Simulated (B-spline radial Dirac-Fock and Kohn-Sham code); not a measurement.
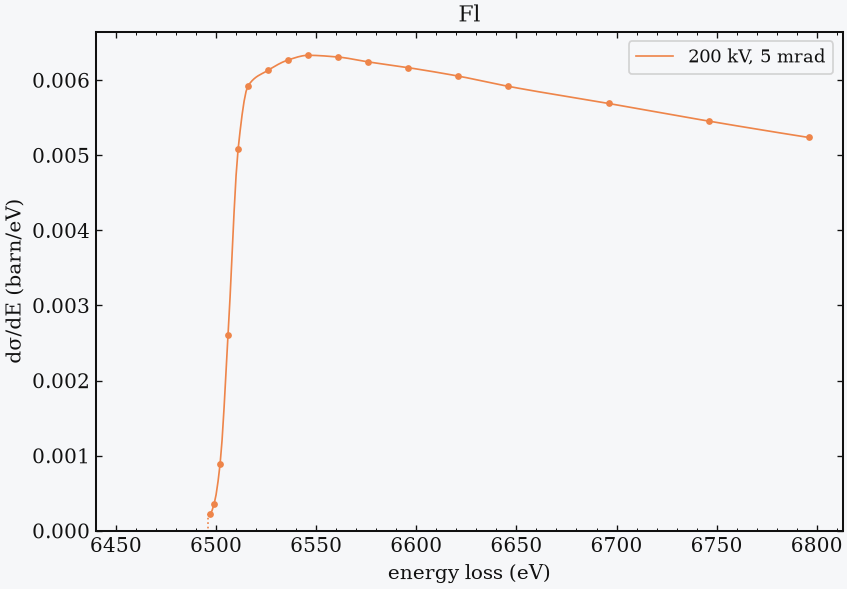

Energy-differential cross section of an inner-shell edge in electron energy loss, for the beam voltage and collection angle in the key. The figure is for neutral Fl, M5 (3d5/2) edge at 6496.0 eV (a computed orbital energy). Computed with a B-spline radial atomic code: the first Born approximation on oscillator strengths in a Dirac–Hartree–Slater potential with a Latter tail, continuum alone (no white lines or fine structure).

Question: What shape has the edge at 200 kV, 5 mrad?

Answer: A delayed maximum about 50 eV above the edge; the outgoing f wave must pass a centrifugal barrier.

Question: What partial cross section goes with a 100 eV window at 200 kV, 5 mrad?

Answer: 0.556 barn.
